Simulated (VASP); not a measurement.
Single-point calculation of CF4

System: CF4 (5 atoms in the cell).
Method: Kohn-Sham DFT of a periodic cell, optB86b-vdW, VASP PAW PBE potentials, recommended, no spin polarisation (VASP 6.6.1).

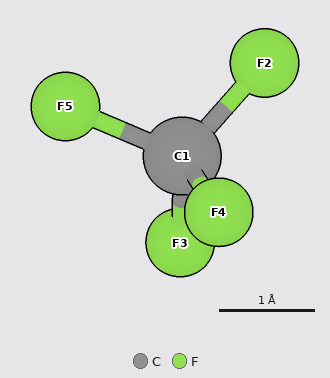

*The structure (ball-and-stick view of the molecule without its box, seen at a tilt; atoms are numbered from 1 in the order of the input).*

Bond lengths as drawn: C–F 1.34 Å.

INCAR:
```
SYSTEM = CF4
  PREC = Accurate
  ENCUT = 400
  EDIFF = 1E-6
  ISMEAR = 0
  SIGMA = 0.01
  LREAL = .False.
  LASPH = .True.
  NELM = 100
  ALGO = Fast
  ISIF = 2
  LWAVE = .False.
  LCHARG = .False.
  GGA = MK
  LUSE_VDW = .True.
  AGGAC = 0.0
  PARAM1 = 0.1234
  PARAM2 = 1.0
  ISYM = 0
```

KPOINTS:
```
Automatic mesh
0
Gamma
  1 1 1
  0 0 0
```

POSCAR:
```
CF4                                     
1.0
   12.5430149288      0.0000000000      0.0000000000
    0.0000000000     13.0430149288      0.0000000000
    0.0000000000      0.0000000000     13.5430149288
  C               F             
     1     4
Selective dynamics
Direct
     0.4999999938000030    0.5038334516000020    0.5000000197999981   F   F   F
     0.4108550892852712    0.4697829931282892    0.4556695974732451   T   T   T
     0.4803397291935710    0.5202988281108399    0.5963033369459901   T   T   T
     0.5775192671164548    0.4332963787055970    0.4906425863438669   T   T   T
     0.5312876541221038    0.5919520167732998    0.4573850555596225   T   T   T
```

Hardware: 4 threads of Intel Xeon (Granite Rapids), 64 GiB of memory available, shared host.

Run as:
```bash
cat potpaw_PBE.64/C/POTCAR potpaw_PBE.64/F/POTCAR > POTCAR
mpirun -np 4 vasp_gam > vasp.out
```

OSZICAR:
```
N       E                     dE             d eps       ncg     rms          rms(c)
DAV:   1     0.380950577848E+03    0.38095E+03   -0.84384E+03    56   0.800E+02
DAV:   2     0.164428316595E+03   -0.21652E+03   -0.21087E+03    60   0.179E+02
DAV:   3     0.162589669152E+02   -0.14817E+03   -0.14660E+03    64   0.127E+02
DAV:   4    -0.171715118133E+02   -0.33430E+02   -0.33416E+02    48   0.716E+01
DAV:   5    -0.179666393745E+02   -0.79513E+00   -0.79512E+00    44   0.121E+01    0.951E+00
RMM:   6    -0.162137190274E+02    0.17529E+01   -0.81559E+00    45   0.187E+01    0.416E+00
RMM:   7    -0.162864995173E+02   -0.72780E-01   -0.15197E+00    48   0.784E+00    0.233E+00
RMM:   8    -0.163236206413E+02   -0.37121E-01   -0.14252E-01    47   0.310E+00    0.298E-01
RMM:   9    -0.163297888050E+02   -0.61682E-02   -0.41622E-02    57   0.128E+00    0.168E-01
RMM:  10    -0.163291544844E+02    0.63432E-03   -0.52409E-03    48   0.555E-01    0.587E-02
RMM:  11    -0.163296466465E+02   -0.49216E-03   -0.13444E-03    54   0.256E-01    0.606E-02
RMM:  12    -0.163297453309E+02   -0.98684E-04   -0.28583E-04    48   0.123E-01    0.253E-02
RMM:  13    -0.163298945066E+02   -0.14918E-03   -0.95626E-05    48   0.715E-02    0.100E-02
RMM:  14    -0.163299241594E+02   -0.29653E-04   -0.52012E-05    50   0.443E-02    0.675E-03
RMM:  15    -0.163299490236E+02   -0.24864E-04   -0.68402E-06    44   0.182E-02    0.393E-03
RMM:  16    -0.163299831872E+02   -0.34164E-04   -0.12682E-05    44   0.209E-02    0.246E-03
RMM:  17    -0.163300036351E+02   -0.20448E-04   -0.33284E-06    35   0.123E-02    0.159E-03
RMM:  18    -0.163300158800E+02   -0.12245E-04   -0.18793E-06    35   0.866E-03    0.107E-03
RMM:  19    -0.163300385481E+02   -0.22668E-04   -0.20997E-06    34   0.104E-02    0.595E-04
RMM:  20    -0.163300445207E+02   -0.59725E-05   -0.38128E-07    32   0.491E-03    0.373E-04
RMM:  21    -0.163300532503E+02   -0.87296E-05   -0.23972E-07    32   0.491E-03    0.185E-04
RMM:  22    -0.163300546415E+02   -0.13912E-05   -0.52326E-08    28   0.218E-03    0.181E-04
RMM:  23    -0.163300549130E+02   -0.27150E-06   -0.16506E-08    21   0.174E-03
   1 F= -.16330055E+02 E0= -.16330055E+02  d E =-.751237E-64
```

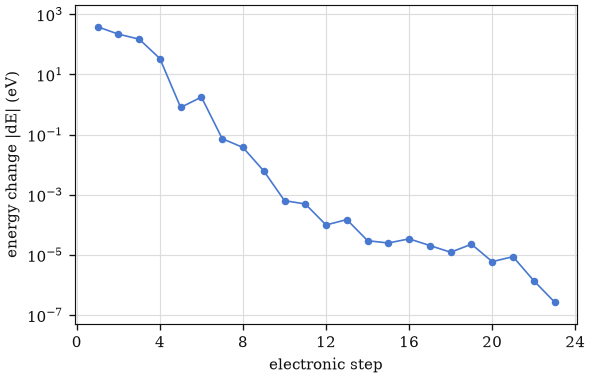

*Convergence of the self-consistent field: energy change |dE| against the electronic step.*

It takes 23 electronic steps. The density is held fixed in the first few steps, and dE rises again when its update begins.

Parts of OUTCAR:
```
SYSTEM = CF4
   PREC = Accurate
   ENCUT = 400
   EDIFF = 1E-6
   ISMEAR = 0
   LREAL = .False.
   LASPH = .True.
   NELM = 100
   ISIF = 2
   GGA = MK
   ISYM = 0

 ion  position               nearest neighbor table
   1  0.500  0.504  0.500-   4 1.34   2 1.34   3 1.34   5 1.34
   2  0.411  0.470  0.456-   1 1.34
   3  0.480  0.520  0.596-   1 1.34
   4  0.578  0.433  0.491-   1 1.34
   5  0.531  0.592  0.457-   1 1.34

IMPORTANT INFORMATION: All symmetrisations will be switched off!
NOSYMM: (Re-)initialisation of all symmetry stuff for point group C_1.

----------------------------------------------------------------------------------------

                                     Primitive cell

  volume of cell :    2215.6201

  direct lattice vectors                    reciprocal lattice vectors
    12.543014929  0.000000000  0.000000000     0.079725649  0.000000000  0.000000000
     0.000000000 13.043014929  0.000000000     0.000000000  0.076669390  0.000000000
     0.000000000  0.000000000 13.543014929     0.000000000  0.000000000  0.073838802

  length of vectors
    12.543014929 13.043014929 13.543014929     0.079725649  0.076669390  0.073838802

  position of ions in fractional coordinates (direct lattice)
     0.499999994  0.503833452  0.500000020
     0.410855089  0.469782993  0.455669597
     0.480339729  0.520298828  0.596303337
     0.577519267  0.433296379  0.490642586
     0.531287654  0.591952017  0.457385056

  ion indices of the primitive-cell ions
   primitive index   ion index
                 1           1
                 2           2
                 3           3
                 4           4
                 5           5

----------------------------------------------------------------------------------------

 KPOINTS: Automatic mesh

Automatic generation of k-mesh.
 Grid dimensions read from file:
 generate k-points for:    1    1    1

 Generating k-lattice:

  Cartesian coordinates                     Fractional coordinates (reciprocal lattice)
     0.079725649  0.000000000  0.000000000     1.000000000  0.000000000  0.000000000
     0.000000000  0.076669390  0.000000000     0.000000000  1.000000000  0.000000000
     0.000000000  0.000000000  0.073838802     0.000000000  0.000000000  1.000000000

  Length of vectors
     0.079725649  0.076669390  0.073838802

  Shift w.r.t. Gamma in fractional coordinates (k-lattice)
     0.000000000  0.000000000  0.000000000

 Subroutine IBZKPT returns following result:
 ===========================================

 Found      1 irreducible k-points:

 Following reciprocal coordinates:
            Coordinates               Weight
  0.000000  0.000000  0.000000      1.000000
   k-points           NKPTS =      1   k-points in BZ     NKDIM =      1   number of bands    NBANDS=     20
   number of dos      NEDOS =    301   number of ions     NIONS =      5
   total plane-waves  NPLWV = 680400
   dimension x,y,z NGX =    84 NGY =   90 NGZ =   90
   dimension x,y,z NGXF=   168 NGYF=  180 NGZF=  180
   ions per type =               1   4
   NGX,Y,Z   is equivalent  to a cutoff of  11.13, 11.47, 11.05 a.u.
   NGXF,Y,Z  is equivalent  to a cutoff of  22.27, 22.94, 22.10 a.u.
 SYSTEM =  CF4
   PREC   = accura    normal or accurate (medium, high low for compatibility)
   ISTART =      0    job   : 0-new  1-cont  2-samecut
   ICHARG =      2    charge: 1-file 2-atom 10-const
   ISPIN  =      1    spin polarized calculation?
   LNONCOLLINEAR =      F non collinear calculations
   LSORBIT =      F    spin-orbit coupling
   LASPH  =      T    aspherical Exc in radial PAW
   ENCUT  =  400.0 eV  29.40 Ry    5.42 a.u.  20.45 21.27 22.09*2*pi/ulx,y,z
   NELM   =    100;   NELMIN=  2; NELMDL= -5     # of ELM steps
   EDIFF  = 0.1E-05   stopping-criterion for ELM
   LREAL  =      F    real-space projection
   EDIFFG = 0.1E-04   stopping-criterion for IOM
   NSW    =      0    number of steps for IOM
   IBRION =     -1    ionic relax: 0-MD 1-quasi-New 2-CG
   NFREE  =      0    steps in history (QN), initial steepest desc. (CG)
   ISIF   =      2    stress and relaxation
   ISYM   =      0    0-nonsym 1-usesym 2-fastsym
   POTIM  = 0.5000    time-step for ionic-motion
   TEBEG  =    0.0;   TEEND  =   0.0 temperature during run
   PSTRESS=    0.0 pullay stress
   NELECT =      32.0000    total number of electrons
   NUPDOWN=      -1.0000    fix difference up-down
   EMIN   =  10.00;   EMAX   =-10.00  energy-range for DOS
   EFERMI =   0.00;   METHOD = LEGACY
   ISMEAR =     0;   SIGMA  =   0.01  broadening in eV -4-tet -1-fermi 0-gaus
   EFERMI_NEDOS =   21; number of points for ismear=-14 and -15
   IALGO  =     68    algorithm
   IMIX   =      4    mixing-type and parameters
     AMIX     =   0.40;   BMIX     =  1.00
     AMIX_MAG =   1.60;   BMIX_MAG =  1.00
  volume/ion in A,a.u.               =     443.12      2990.35
  Fermi-wavevector in a.u.,A,eV,Ry     =   0.398682  0.753399  2.162607  0.158947
  Thomas-Fermi vector in A             =   1.346378
   LORBIT       =      0    0 simple, 1 ext, 2 COOP (PROOUT), +10 PAW based schemes
   GGA     = MK    functional components
   LHFCALC =     F    Hartree Fock is set to
   AEXX    =    0.0000 exact exchange contribution
   IVDW_NL    =     1    kernel type
   BPARAM     = 6.3000
   IVDW    =     0    specifies the selected vdW correction
   LEPSILON=     F    determine dielectric tensor
   LRPA    =     F    only Hartree local field effects (RPA)
 non-spin polarized calculation
 RMM-DIIS sequential band-by-band and
 Gauss-broadening in eV      SIGMA  =   0.01
  energy-cutoff  :      400.00
  volume of cell :     2215.62
 maximum number of plane-waves:     20128
 NGX is ok and might be reduce to    84
   NGX = 41   NGY = 43   NGZ = 45

 number of electron      32.0000008 magnetization

 Free energy of the ion-electron system (eV)
  ---------------------------------------------------
  ext. energy  EPLUGINS =         0.00000000
  ---------------------------------------------------
  free energy    TOTEN  =       -16.33005491 eV

  energy without entropy =      -16.33005491  energy(sigma->0) =      -16.33005491

 E-fermi : -10.3383     XC(G=0):  -0.8756     alpha+bet : -0.1617

 val. band max:      -10.4579711636   @ k =   0.0000   0.0000   0.0000
 cond. band min:      -0.8062198152   @ k =   0.0000   0.0000   0.0000
 fundamental gap:      9.6517513484
 Fermi energy:       -10.3383364160

 k-point     1 :       0.0000    0.0000    0.0000
  band No.  band energies     occupation
      1     -34.5349      2.00000
      2     -31.6707      2.00000
      3     -31.6707      2.00000
      4     -31.6704      2.00000
      5     -18.1824      2.00000
      6     -15.7754      2.00000
      7     -15.7753      2.00000
      8     -15.7752      2.00000
      9     -12.1526      2.00000
     10     -12.1523      2.00000
     11     -11.6629      2.00000
     12     -11.6627      2.00000
     13     -11.6626      2.00000
     14     -10.4584      2.00000
     15     -10.4582      2.00000
     16     -10.4580      2.00000
     17      -0.8062      0.00000
     18       0.1964      0.00000
     19       0.2357      0.00000
     20       0.2678      0.00000

------------------------ aborting loop because EDIFF is reached ----------------------------------------

  FORCE on cell =-STRESS in cart. coord.  units (eV):
  Direction    XX          YY          ZZ          XY          YZ          ZX
  --------------------------------------------------------------------------------------
  -------------------------------------------------------------------------------------
  Total       -4.9859722     -5.0488851     -5.0306276     -0.0003511      0.0008915      0.0002028
  in kB       -3.6054971     -3.6509911     -3.6377886     -0.0002539      0.0006447      0.0001467
  external PRESSURE =      -3.6314256 kB  Pullay stress =       0.0000000 kB

 VOLUME and BASIS-vectors are now :
 -----------------------------------------------------------------------------
  energy-cutoff  :      400.00
  volume of cell :     2215.62
      direct lattice vectors                 reciprocal lattice vectors
    12.543014929  0.000000000  0.000000000     0.079725649  0.000000000  0.000000000
     0.000000000 13.043014929  0.000000000     0.000000000  0.076669390  0.000000000
     0.000000000  0.000000000 13.543014929     0.000000000  0.000000000  0.073838802

 POSITION                                       TOTAL-FORCE (eV/Angst)
 -----------------------------------------------------------------------------------
      6.27151      6.57151      6.77151        -0.000365      0.002822      0.000424
      5.15336      6.12739      6.17114         0.073203      0.027932      0.039490
      6.02491      6.78627      8.07574         0.017844     -0.014144     -0.087289
      7.24383      5.65149      6.64478        -0.064239      0.060013      0.009110
      6.66395      7.72084      6.19437        -0.026442     -0.076622      0.038265
 -----------------------------------------------------------------------------------
    total drift:                               -0.000142      0.000667     -0.002316

  FREE ENERGIE OF THE ION-ELECTRON SYSTEM (eV)
  ---------------------------------------------------
  free  energy   TOTEN  =       -16.3300549130 eV

  energy  without entropy=      -16.3300549130  energy(sigma->0) =      -16.33005491

Total vdW correction in eV:      8.1617810
```

CONTCAR:
```
CF4
   1.00000000000000
    12.5430149287999999    0.0000000000000000    0.0000000000000000
     0.0000000000000000   13.0430149287999999    0.0000000000000000
     0.0000000000000000    0.0000000000000000   13.5430149287999999
  C               F
     1     4
Selective dynamics
Direct
     0.4999999938000030    0.5038334516000020    0.5000000197999981   F   F   F
     0.4108550892852705    0.4697829931282911    0.4556695974732463   T   T   T
     0.4803397291935738    0.5202988281108389    0.5963033369459936   T   T   T
     0.5775192671164575    0.4332963787055988    0.4906425863438670   T   T   T
     0.5312876541221030    0.5919520167732983    0.4573850555596195   T   T   T

  0.00000000E+00  0.00000000E+00  0.00000000E+00
  0.00000000E+00  0.00000000E+00  0.00000000E+00
  0.00000000E+00  0.00000000E+00  0.00000000E+00
  0.00000000E+00  0.00000000E+00  0.00000000E+00
  0.00000000E+00  0.00000000E+00  0.00000000E+00
```

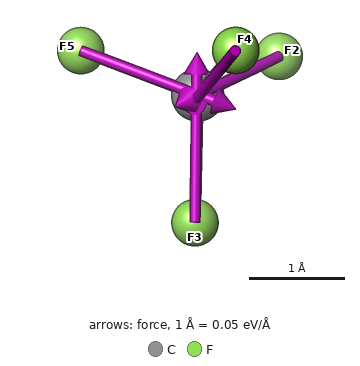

*Forces on the atoms as pink arrows (ball-and-stick view of the molecule without its box, seen on its broad side; atoms are numbered from 1 in the order of the input); the smallest are left out.*

The largest act on all 4 F atoms (0.09 eV/Å). The geometry is not a stationary point of this energy.

Key numbers:

```csv
quantity,value
outcome,converged
electrons treated,32
free energy,−16.3301 eV
Fermi energy,−10.338 eV
gap on the k-point mesh,9.65 eV
"largest force (length of the vector), held atoms and coordinates included",0.090 eV/Å
wall time,5.6 min (CPU time 19 min)
peak memory,1.2 GiB
```
